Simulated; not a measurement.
**YSe (rocksalt): exact exchange against the cheap answer**

Aim: see how the gap and pressure of YSe (rocksalt) move with the amount and range of exact exchange, and what each run costs.

Program: an electronic-structure code. Level of theory: DFT at several levels, plane waves, PAW. These are calculated values, not measurements.

### 1 The structure to begin with

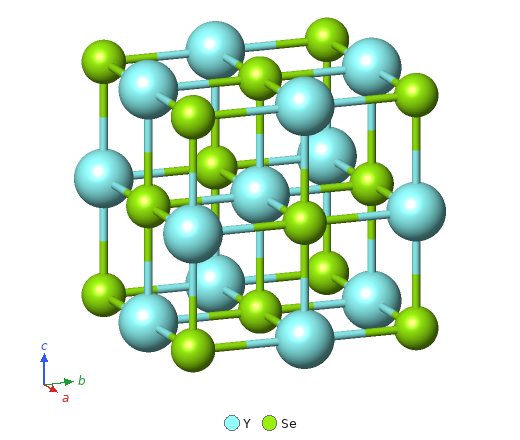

Start, viewed slightly off an axis; yttrium light teal, selenium green. Atoms on the faces are drawn again on the opposite ones. The cell drawn here is the conventional one.

Structure file:

```xyz
2
Lattice="0.0000 2.8750 2.8750 2.8750 0.0000 2.8750 2.8750 2.8750 0.0000" Properties=species:S:1:pos:R:3 pbc="T T T"
Y     2.8750    2.8750    2.8750
Se    0.0000    0.0000    0.0000
```

At PBE, an earlier run found 0.92 GPa for this cell of 23.764 Å³/atom (8×8×8 mesh), metallic.

The cell stays fixed from here on.

Levels to run, all on a 6×6×6 mesh: PBE; HSE06 form (fraction 0.45, screening 0.5 Å⁻¹); HSE06 form (screening 0.15 Å⁻¹); PBE0 form (fraction 0.4). Hardware: 4 threads of Arm Neoverse V2, shared host.

### 2 PBE

input.yaml

```yaml
crystal:
  lattice:
    - [0.0, 2.8750011342, 2.8750011342]
    - [2.8750011342, 0.0, 2.8750011342]
    - [2.8750011342, 2.8750011342, 0.0]
  atoms:
    - { symbol: "Y", position: [0.5, 0.5, 0.5] }
    - { symbol: Se, position: [0.0, 0.0, 0.0] }
basis:
  ecutwfc: 420
  ecutrho_ratio: 4
kpoints:
  mp_grid: { grid: [6, 6, 6] }
hamiltonian:
  xc: pbe
scf:
  occupations: { method: gaussian, width: 0.05 }
output:
  forces: true
  stress: true
  eigenvalues: true
  populations: true
  write_density: true
  write_potential: true
  elf: true
  volumetric_format: npy
```

Launch:

```bash
$ dft run input.yaml --threads 4 --pin off --max-ram 8192MiB --backend cpu --events-out ev --progress --plain --runs-dir out
```

Output, cut to the lines that bear on the results:

```text
Warning: RAYON_NUM_THREADS=4 ignored (pool sized by the plan → 4); use --threads N
[...]
Pseudopotentials: kind: paw
Pseudopotential: Y, paw, valence charge 11, recommended cutoff 420 eV (normal), Y.paw
Pseudopotential: Se, paw, valence charge 16, recommended cutoff 420 eV (normal), Se.paw
Functional definition: PBE
[...]
Crystal: 2 atoms, lattice volume = 47.527 Å³
Basis set: ecut = 420 eV, 941 PW (Γ), exchange–correlation on 60×60×60 points (8 copies of the dense FFT grid, shifted against one another)
Bands: 18, of which v1, the nominal top of the filled ones, is band 14 counted from 1 (13 counted from 0)
Symmetry: 48 space group operations
Space group: Fm-3m (ITA 225), of the structure as read, at distance tolerance 3.6e-5 Å
[...]
Fermi energy:    12.752509 eV
[...]
--- Forces (eV/Å), atoms counted from 1 ---
  atom   1  Y      0.00000000    -0.00000000     0.00000000
  atom   2  Se    -0.00000000     0.00000000     0.00000000
[...]
--- Stress (GPa, compression-positive) ---
        0.814204       0.000000      -0.000000
        0.000000       0.814204      -0.000000
        0.000000      -0.000000       0.814204
  P = ⅓ Tr σ = 0.8142 GPa (8.142 kbar)
--- Band table (eV; the first three rows and the last of 16) ---
  k-point 0: bands = ["-36.2875", "-36.2875", "-36.2763", "-36.2763", "-36.2763", "-30.9633", "-10.9306", "-10.9306", "-10.9306", "-2.4127", "9.6980", "9.6980", "9.6980", "12.5304", "12.5304", "12.5304", "13.2932", "13.2932"]
[...]
--- Löwdin populations: 2 sites ---
  site symbol       q [e]
     0      Y     10.6652
     1     Se     16.2650
  spilling = 0.002583 (of n_electrons = 27.000000)
```

Wall time 0.47 s (4 threads of Arm Neoverse V2, shared host); peak memory 0.32 GiB.

Result: volume 23.764 Å³/atom, pressure 0.81 GPa, a metal on this mesh.

Axes a, b and c in the maps are those of this run's conventional cell (a, b, c = 5.750, 5.750, 5.750 Å).

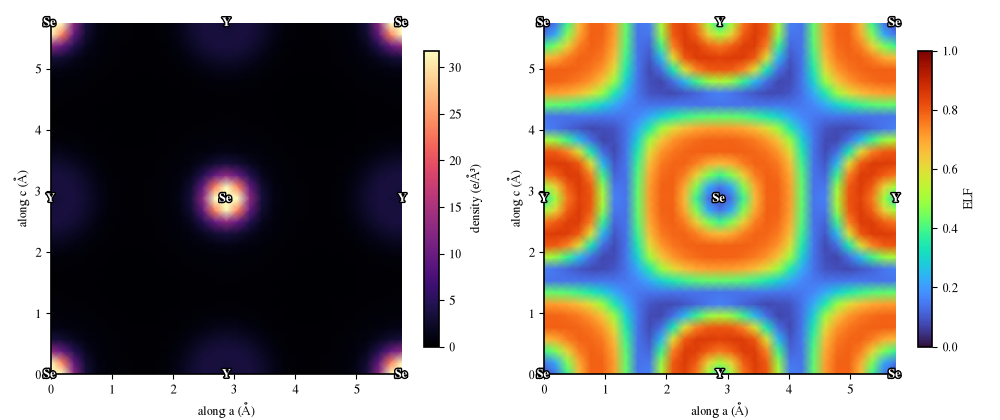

Density (left) and ELF (right) in a lattice plane of the grid's cell (edges 5.75 and 5.75 Å, at 0.000 of the third edge), which holds Y and Se. Only atoms in the plane are labelled; the density scale stops at 31.80 e/Å³. Both are smooth fields of the valence electrons: close to the nuclei they are not physical.

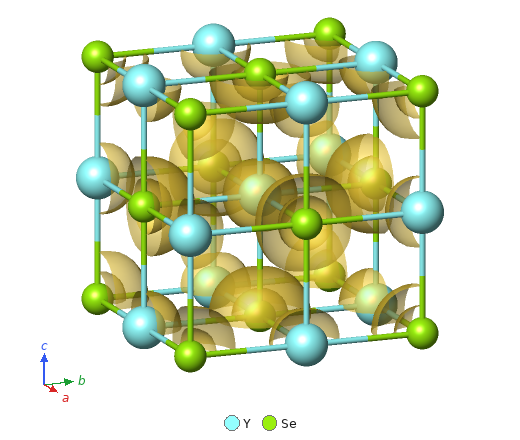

Surface of ELF = 0.73, drawn in one cell.

Maxima of ELF outside the ion cores: 0.79 in the shell around Se, 0.9 Å from Se.

### 3 HSE06 form (fraction 0.45, screening 0.5 Å⁻¹)

input.yaml, as its differences from that of step 2:

```diff
@@ -14,5 +14,6 @@
 hamiltonian:
-  xc: pbe
+  xc: { preset: hse06, exx: { coeff: 0.45, omega: 0.5 } }
 scf:
   occupations: { method: gaussian, width: 0.05 }
+  n_extra_bands: 9
 output:
@@ -22,2 +23,3 @@
   populations: true
+  dos: { projected: true, de: 0.02 }
   write_density: true
```

Launch:

```bash
$ dft run input.yaml --threads 4 --pin off --max-ram 8192MiB --backend cpu --events-out ev --progress --plain --runs-dir out
```

Output:

```text
Warning: output.stress: scf.convergence.dr2_threshold = 1e-7 eV (the SCF's general default) is looser than the 2e-10 eV advised for a printed stress (1e-10 eV for each atom of the cell: 2). What an SCF threshold leaves in a stress goes as its square root, and in the free energy as the threshold itself, and one threshold admits the most on a small cell: of the crystals measured, under no hybrid functional and no lock of the moments, on runs that ended without the residual-converged pass, on stresses that held no estimate of that error, the worst erred by over 100 MPa in a component at 1e-7 eV an atom and by under 5 at 1e-10. Set scf.convergence.dr2_threshold to 2e-10 eV or tighter. The threshold is an SCF's pass mark: one that does not reach it within its budget of iterations ends unconverged, or closes short of it on a stop that the run arms, and scf.convergence.dr2_threshold's page says what that costs each kind of run
Warning: output.stress: scf.exx.energy_threshold = 1e-6 eV is looser than the 2e-8 eV advised for a stress under a hybrid functional (1e-8 eV for each atom of the cell: 2). Every SCF of the exchange loop can meet its threshold on dr2 while the loop round them stops early: no threshold on dr2 bounds what that leaves in the stress. Set scf.exx.energy_threshold to 2e-8 eV or tighter. The threshold is the loop's pass mark: a loop that does not reach it within its budget of cycles ends unconverged, and scf.exx.energy_threshold's page has the law
Warning: RAYON_NUM_THREADS=4 ignored (pool sized by the plan → 4); use --threads N
scf.n_extra_bands = 9 over 14 filled bands (N_el = 27.0): the run solves 23 bands
Engine: dft, aarch64-unknown-linux-gnu
[... 3 set-up lines as earlier in the session ...]
Functional definition: unnamed
  parameter a_1 = 0.45
  parameter omega_1 = 0.5/angstrom
  exchange = pbe_x + (-a_1)*pbe_x_sr(omega_1) + a_1*exact_x_sr(omega_1)
  correlation = pbe_c
Crystal: 2 atoms, lattice volume = 47.527 Å³
Basis set: ecut = 420 eV, 941 PW (Γ), exchange–correlation on 60×60×60 points (8 copies of the dense FFT grid, shifted against one another)
Bands: 23, of which v1, the nominal top of the filled ones, is band 14 counted from 1 (13 counted from 0)
[... 2 set-up lines as earlier in the session ...]
k-points: 16 of 216
Non-local potential: Y, projectors of the file, l = 0: 3, l = 1: 2, l = 2: 2, l = 3: 1
Non-local potential: Se, projectors of the file, l = 0: 2, l = 1: 2, l = 2: 3, l = 3: 1
PAW form: soft (Blöchl's): semilocal exchange-correlation on the pseudo side does not see the compensation charge
PAW frozen core: Y, regenerated for the run's functional, and the local potential with it (the file was generated under x = pbe(κ = 0.804, μ = 0.2195149727645171), c = pbe(β = 0.06672455060314922))
PAW frozen core: Se, regenerated for the run's functional, and the local potential with it (the file was generated under x = pbe(κ = 0.804, μ = 0.2195149727645171), c = pbe(β = 0.06672455060314922))
PAW one-centre angular grid: Y, 590 points (default); XC on 64 Gauss nodes
PAW one-centre angular grid: Se, 590 points (default); XC on 64 Gauss nodes
Initial density: superposition of atomic densities (neutral atoms: chi_scale 0, normalization atom), corrected by the library's trained network
Initial wavefunctions: pseudopotential atomic-orbital guess
Functional: x = pbe(κ = 0.804, μ = 0.2195149727645171), c = pbe(β = 0.06672455060314922), warm-up for x = pbe(κ = 0.804, μ = 0.2195149727645171) + 0.45 (exact − pbe) at short range (hse, ω = 0.5 Å⁻¹), c = pbe(β = 0.06672455060314922)
SCF iter   1: F=—  HF=-9321.329348 eV  |F-HF|=—  |Δ(HF+E_count)|=         —  Δρ=1.80e-3  dr2=1.45e-3  ethr=1.77e-3  ⟨swp⟩=7.1  Hψ=1549  notcnv=0
preconditioner: auto → none  [insulator: Δε(μ)=0.265 eV  Ē_g=11.734 eV  σ=0.050 eV  W_gap=0.75  n_scr=14 (ndim 8)  ℏωp=16.2 eV  f_vac=0.000  D(μ)=0.67/eV (n_scr^D=0)]
iter 2 solved again at ethr=4.19e-7 eV; its pass at ethr=5.37e-6 eV (dr2=1.13e-4 eV) is discarded
SCF iter   2: F=—  HF=-9321.328708 eV  |F-HF|=—  |Δ(HF+E_count)|=   6.40e-4  Δρ=5.11e-4  dr2=1.12e-4  ethr=4.19e-7  ⟨swp⟩=2.1  Hψ=1522  notcnv=0  defer=1
SCF iter   3: F=—  HF=-9321.328687 eV  |F-HF|=—  |Δ(HF+E_count)|=   2.09e-5  Δρ=1.04e-4  dr2=2.44e-6  ethr=4.16e-7  ⟨swp⟩=3.1  Hψ=666  notcnv=0  defer=1
SCF iter   4: F=—  HF=-9321.328690 eV  |F-HF|=—  |Δ(HF+E_count)|=   3.54e-6  Δρ=3.38e-5  dr2=1.36e-7  ethr=9.03e-9  ⟨swp⟩=3.0  Hψ=710  notcnv=0
SCF iter   5: F=—  HF=-9321.328691 eV  |F-HF|=—  |Δ(HF+E_count)|=   6.40e-7  Δρ=2.03e-6  dr2=7.21e-10  ethr=5.03e-10  ⟨swp⟩=3.1  Hψ=757  notcnv=0
SCF iter   6: F=-9321.328691 eV  HF=-9321.328691 eV  |F-HF|=3.64e-11  |Δ(HF+E_count)|=   2.36e-9  Δρ=2.30e-7  dr2=2.93e-11  ethr=2.67e-12  ⟨swp⟩=4.1  Hψ=887  notcnv=0
SCF 1 converged in 6 iterations: F = -9321.328691 eV  dr2 = 2.93e-11
Initial density: handed on by an earlier stage of this run
Initial wavefunctions: those handed on with the density
Functional: x = pbe(κ = 0.804, μ = 0.2195149727645171) + 0.45 (exact − pbe) at short range (hse, ω = 0.5 Å⁻¹), c = pbe(β = 0.06672455060314922)
Exchange kernel: α = 0.4500, screened, ω = 0.5000 Å⁻¹, Wigner–Seitz truncation, v(0) = 180.9513 eV·Å³, q-mesh 6×6×6, nearest image of the exchange supercell L = 24.40 Å, pair-density grid 15×15×15, without the augmentation charges, whose exchange is taken in its separable form by FFT convolution over the k-point mesh (sized by the pseudopotential files, 24×24×24 at the most), smooth part of the exact exchange by density-matrix convolution
Frozen-core exchange: fock
iter 1 solved again at ethr=1.39e-4 eV; its pass at ethr=1.00e-1 eV (dr2=3.76e-2 eV) is discarded
SCF iter   1: F=—  HF=-9328.705001 eV  |F-HF|=—  |Δ(HF+E_count)|=         —  Δρ=6.86e-3  dr2=4.35e-2  ethr=1.39e-4  ⟨swp⟩=4.1  Hψ=1796  notcnv=0
preconditioner: auto → none  [insulator: Δε(μ)=0.332 eV  Ē_g=10.738 eV  σ=0.050 eV  W_gap=0.75  n_scr=14 (ndim 8)  ℏωp=14.3 eV  f_vac=0.000  D(μ)=0.67/eV (n_scr^D=0)]
SCF iter   2: F=—  HF=-9328.676165 eV  |F-HF|=—  |Δ(HF+E_count)|=   2.88e-2  Δρ=3.70e-3  dr2=4.74e-3  ethr=1.39e-4  ⟨swp⟩=3.0  Hψ=927  notcnv=0
[... 2 lines left out ...]
SCF iter   5: F=—  HF=-9328.685026 eV  |F-HF|=—  |Δ(HF+E_count)|=   4.43e-5  Δρ=1.21e-4  dr2=3.62e-5  ethr=5.16e-7  ⟨swp⟩=2.3  Hψ=592  notcnv=0
SCF iter   6: F=—  HF=-9328.685216 eV  |F-HF|=—  |Δ(HF+E_count)|=   1.90e-4  Δρ=1.53e-4  dr2=2.23e-5  ethr=9.21e-9  ⟨swp⟩=4.0  Hψ=1100  notcnv=0
SCF iter   7: F=-9328.685207 eV  HF=-9328.685207 eV  |F-HF|=7.22e-8  |Δ(HF+E_count)|=   8.89e-6  Δρ=1.33e-5  dr2=1.63e-6  ethr=9.21e-9  ⟨swp⟩=3.0  Hψ=744  notcnv=0
SCF 2 stopped early in 7 iterations: F = -9328.685207 eV  dr2 = 1.63e-6
hybrid outer 1: dexx = +1.275e-2 eV, tail = 3.02e-4 eV
Exchange kernel: α = 0.4500, screened, ω = 0.5000 Å⁻¹, Wigner–Seitz truncation, v(0) = 180.9513 eV·Å³, q-mesh 6×6×6, nearest image of the exchange supercell L = 24.40 Å, pair-density grid 15×15×15, without the augmentation charges, whose exchange is taken in its separable form by FFT convolution over the k-point mesh (sized by the pseudopotential files, 24×24×24 at the most), smooth part of the exact exchange by density-matrix convolution
Frozen-core exchange: fock
SCF iter   1: F=—  HF=-9328.686024 eV  |F-HF|=—  |Δ(HF+E_count)|=         —  Δρ=1.51e-4  dr2=2.70e-6  ethr=5.59e-6  ⟨swp⟩=3.1  Hψ=759  notcnv=0
preconditioner: auto → none  [insulator: Δε(μ)=0.318 eV  Ē_g=10.648 eV  σ=0.050 eV  W_gap=0.75  n_scr=14 (ndim 8)  ℏωp=14.3 eV  f_vac=0.000  D(μ)=0.67/eV (n_scr^D=0)]
SCF iter   2: F=—  HF=-9328.686024 eV  |F-HF|=—  |Δ(HF+E_count)|=   6.92e-7  Δρ=6.38e-5  dr2=6.61e-7  ethr=9.16e-9  ⟨swp⟩=4.0  Hψ=821  notcnv=0
SCF iter   3: F=—  HF=-9328.686023 eV  |F-HF|=—  |Δ(HF+E_count)|=   1.92e-7  Δρ=6.46e-6  dr2=1.60e-7  ethr=1.62e-9  ⟨swp⟩=3.0  Hψ=615  notcnv=0
SCF iter   4: F=—  HF=-9328.686024 eV  |F-HF|=—  |Δ(HF+E_count)|=   7.42e-7  Δρ=7.75e-6  dr2=3.18e-8  ethr=2.88e-11  ⟨swp⟩=4.2  Hψ=1234  notcnv=0
SCF iter   5: F=-9328.686024 eV  HF=-9328.686024 eV  |F-HF|=8.84e-10  |Δ(HF+E_count)|=   1.65e-8  Δρ=8.06e-7  dr2=1.04e-9  ethr=2.88e-11  ⟨swp⟩=3.0  Hψ=738  notcnv=0
SCF 3 converged in 5 iterations: F = -9328.686024 eV  dr2 = 1.04e-9
  Residual-converged pass: ⟨swp⟩=2.0  Hψ=533  notcnv=0  max |occ|·‖R‖ = 2.1e-6 eV (tolerance 2.4e-6 eV)  dr2=1.04e-9  dr2_onsite=1.42e-9  max |Δocc| = 3.5e-24
hybrid outer 2: dexx = +1.797e-6 eV, tail = 9.23e-8 eV, Δε = 4.57e-3 eV (about 1.75e-4 eV left of the loop's levels)
Exchange kernel: α = 0.4500, screened, ω = 0.5000 Å⁻¹, Wigner–Seitz truncation, v(0) = 180.9513 eV·Å³, q-mesh 6×6×6, nearest image of the exchange supercell L = 24.40 Å, pair-density grid 15×15×15, without the augmentation charges, whose exchange is taken in its separable form by FFT convolution over the k-point mesh (sized by the pseudopotential files, 24×24×24 at the most), smooth part of the exact exchange by density-matrix convolution
Frozen-core exchange: fock
SCF iter   1: F=—  HF=-9328.686025 eV  |F-HF|=—  |Δ(HF+E_count)|=         —  Δρ=7.14e-6  dr2=6.76e-9  ethr=1.71e-9  ⟨swp⟩=5.3  Hψ=920  notcnv=0
preconditioner: auto → none  [insulator: Δε(μ)=0.317 eV  Ē_g=10.648 eV  σ=0.050 eV  W_gap=0.75  n_scr=14 (ndim 8)  ℏωp=14.3 eV  f_vac=0.000  D(μ)=0.67/eV (n_scr^D=0)]
SCF iter   2: F=-9328.686025 eV  HF=-9328.686025 eV  |F-HF|=1.22e-10  |Δ(HF+E_count)|=   4.30e-9  Δρ=1.05e-6  dr2=2.86e-10  ethr=2.41e-11  ⟨swp⟩=3.9  Hψ=716  notcnv=0
SCF 4 converged in 2 iterations: F = -9328.686025 eV  dr2 = 2.86e-10
  Residual-converged pass: ⟨swp⟩=2.0  Hψ=564  notcnv=0  max |occ|·‖R‖ = 2.2e-6 eV (tolerance 2.4e-6 eV)  dr2=2.84e-10  dr2_onsite=5.33e-10  max |Δocc| = 1.4e-25
hybrid outer 3: dexx = +2.808e-9 eV, tail = 1.80e-9 eV, Δε = 2.04e-4 eV (about 2.97e-5 eV left of the loop's levels), ΔF = 1.37e-29 eV/Å (tail 8.50e-30)
hybrid SCF converged: 3 outer / 14 inner (+6 warm-up), last move |dexx| = 2.81e-9 eV, tail = 1.80e-9 eV
Stability not checked: this state was not tested for a lower state beside it, because the functional holds exact exchange (a hybrid, or Hartree-Fock), whose exchange loop this test does not read (fock_operator; see scf.lower_state_search)
Free energy (F): -9328.686025 eV
Frozen-core exchange: fock
Harris-Foulkes:  -9328.686025 eV  (|F-HF|=1.22e-10)
Internal energy: -9328.685193 eV  (E = F + TS)
E sigma→0 (E₀):  -9328.685609 eV
Entropy (-TS):   -0.000832 eV (-0.416 meV/atom)
Fermi energy:    12.987595 eV
--- Per-component energies (eV) ---
  E_band       = -533.301143
  E_kinetic    = 424.568566
  E_local      = -2896.673390  (includes V_loc(G=0)·N_el)
  E_nonlocal   = -547.545461
  E_hartree    = 1357.848769
  E_xc         = -198.656248
  E_vxc        = -207.541107  (∫ρ·V_xc dr)
  E_exx        = -146.962400  (= α·E_x^exact, valence–valence)
  E_paw        = -4674.025581  (= ΣΔE_a)
  E_vpaw       = 272.117484  (= ΣTr[D̂ρ^β])
  E_aug_tail   = -0.000574  (compensation charges beyond the density's cutoff)
  E_ewald      = -2644.624043
  E_core_change = -2.614831  (= ΣΔE_core)
  E_smearing   = -0.000832  (= −TS)
  E_closure    = 0.000001  (closes the sum)
  Σ components = -9328.686025   (vs F -9328.686025, Δ=1.82e-12)
--- Forces (eV/Å), atoms counted from 1 ---
  atom   1  Y      0.00000000    -0.00000000     0.00000000
  atom   2  Se    -0.00000000    -0.00000000     0.00000000
  max |Σ_I F_I| component: 4.13e-29 eV/Å
--- Stress (GPa, compression-positive) ---
       -0.630587       0.000000      -0.000000
        0.000000      -0.630587       0.000000
        0.000000       0.000000      -0.630587
  P = ⅓ Tr σ = -0.6306 GPa (-6.306 kbar)
--- Band table (eV; the first three rows and the last of 16) ---
  k-point 0: bands = ["-42.8194", "-42.8194", "-42.8153", "-42.8153", "-42.8153", "-35.7525", "-13.4802", "-13.4802", "-13.4802", "-4.3613", "9.1669", "9.1669", "9.1669", "12.7706", "12.7706", "12.7706", "13.6813", "13.6813", "13.8363", "19.2379", "25.7188", "25.7188", "25.7188"]
  k-point 1: bands = ["-42.8194", "-42.8194", "-42.8152", "-42.8152", "-42.8152", "-35.7472", "-13.5669", "-13.4844", "-13.4844", "-4.0864", "7.7270", "8.4950", "8.4950", "12.9637", "13.2812", "13.2812", "14.8616", "14.8616", "15.3709", "20.3177", "23.1780", "23.8418", "23.8418"]
  k-point 2: bands = ["-42.8194", "-42.8194", "-42.8152", "-42.8151", "-42.8151", "-35.7366", "-13.7322", "-13.4927", "-13.4927", "-3.4930", "5.8521", "7.6010", "7.6010", "13.5549", "14.5213", "14.5213", "16.8303", "17.2601", "17.2601", "20.7469", "20.9106", "20.9106", "24.3044"]
  k-point 15: bands = ["-42.8198", "-42.8193", "-42.8152", "-42.8150", "-42.8149", "-35.7233", "-13.6743", "-13.6049", "-13.5869", "-3.4942", "6.6813", "7.1962", "7.3828", "12.3756", "15.2615", "15.3683", "16.4040", "16.5735", "18.2307", "20.5945", "21.9929", "22.8052", "24.6618"]
--- Löwdin populations: 2 sites ---
  site symbol       q [e]
     0      Y     10.5858
     1     Se     16.3305
  spilling = 0.003100 (of n_electrons = 27.000000)
```

Run time: 13 s. Hardware: 4 threads of Arm Neoverse V2, shared host; peak memory 1.5 GiB.

This gives: volume 23.764 Å³/atom, pressure -0.63 GPa, no gap.

The density of states, summed over windows 1 eV wide (Fermi level at zero):

```csv
from,to,total,Y 4d,Se 4p,Y 5s
-7,-6,1.31,0.19,0.95,0.13
-6,-5,3.34,0.70,2.54,0.02
-5,-4,0.78,0.11,0.65,0.00
-4,-3,0.00,0.00,0.00,0.00
-3,-2,0.00,0.00,0.00,0.00
-2,-1,0.22,0.19,0.01,0.00
-1,0,0.66,0.55,0.06,0.01
0,1,1.27,0.99,0.09,0.05
1,2,1.50,1.20,0.06,0.07
2,3,2.94,2.28,0.19,0.22
3,4,3.07,1.86,0.26,0.33
4,5,0.90,0.38,0.11,0.10
5,6,1.28,0.30,0.15,0.18
```

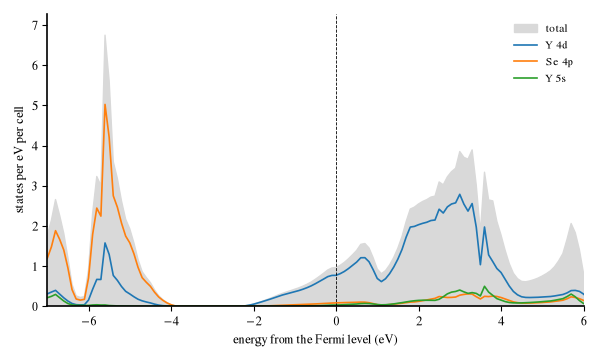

Total and projected density of states, in bins of 0.1 eV; the range shown is -7 to 6 eV.

The projection uses the shells of the potentials' files: it has no valence p orbitals on Y, so such weight is missing from the shares.

Axes a, b and c in the maps are those of this run's conventional cell (a, b, c = 5.750, 5.750, 5.750 Å).

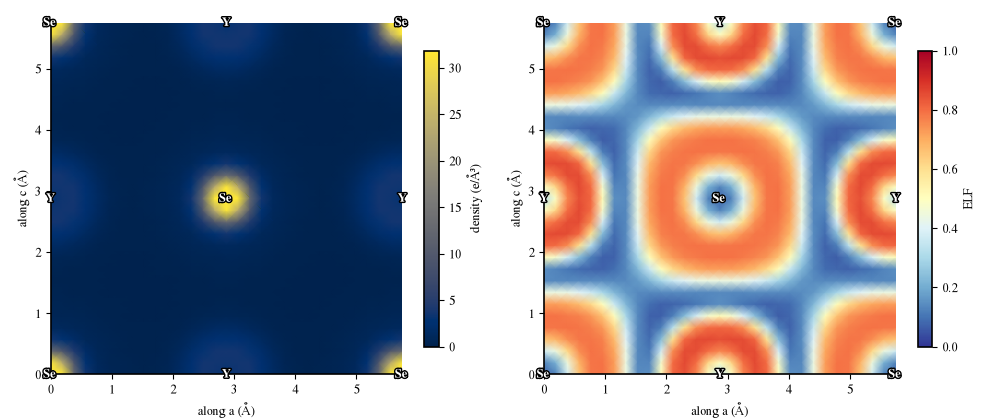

Density (left) and ELF (right) in a lattice plane of the grid's cell (edges 5.75 and 5.75 Å, at 0.000 of the third edge), which holds Y and Se. Only atoms in the plane are labelled; the density scale stops at 31.86 e/Å³. Both are smooth fields of the valence electrons: close to the nuclei they are not physical.

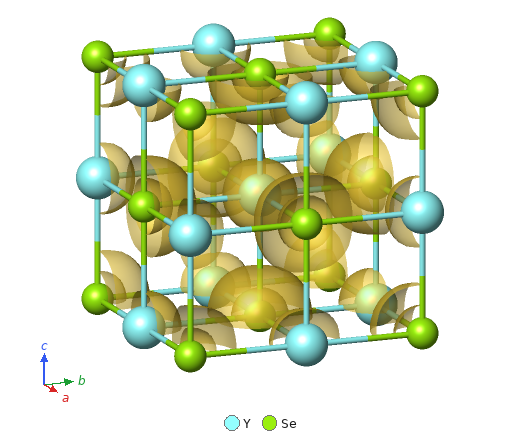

Surface of ELF = 0.73, drawn in one cell.

Outside the cores ELF peaks at 0.79 in the shell around Se, 0.9 Å from Se.

(Continued in part 2 of 3.)
